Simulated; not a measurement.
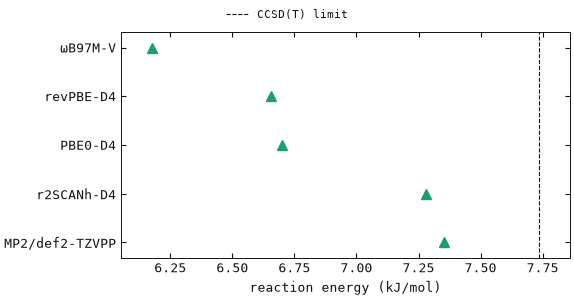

Electronic reaction energy of CH₇BOSi (COB[SiH3]) + Si₂H₅OF (O[SiH](F)[SiH3]) → CH₇FOSi₂ (CO[SiH](F)[SiH3]) + BSiH₅O (OB[SiH3]) (SMILES in brackets) at several levels (functionals in def2-TZVPP unless a basis is named), isolated molecules at PBE0-D4 triple-zeta geometries, minima by their frequencies, no zero-point or thermal terms. The line is frozen-core CCSD(T) at the basis limit (MP2 extrapolated from triple and quadruple zeta, plus CCSD(T) less MP2 in a smaller set). The distance of MP2/def2-TZVPP to the limit includes basis error.

Question: What range do the values span, the line included?

Answer: From 6.2 kJ/mol (ωB97M-V) to 7.7 kJ/mol (CCSD(T) limit).

Question: Give the values.

Answer:
| level | kJ/mol | less CCSD(T) limit |
| --- | --- | --- |
| ωB97M-V | 6.2 | −1.6 |
| revPBE-D4 | 6.7 | −1.1 |
| PBE0-D4 | 6.7 | −1.0 |
| r2SCANh-D4 | 7.3 | −0.5 |
| MP2/def2-TZVPP | 7.4 | −0.4 |
| CCSD(T) limit | 7.7 | 0.0 |

Caveats: one conformer of each flexible molecule.
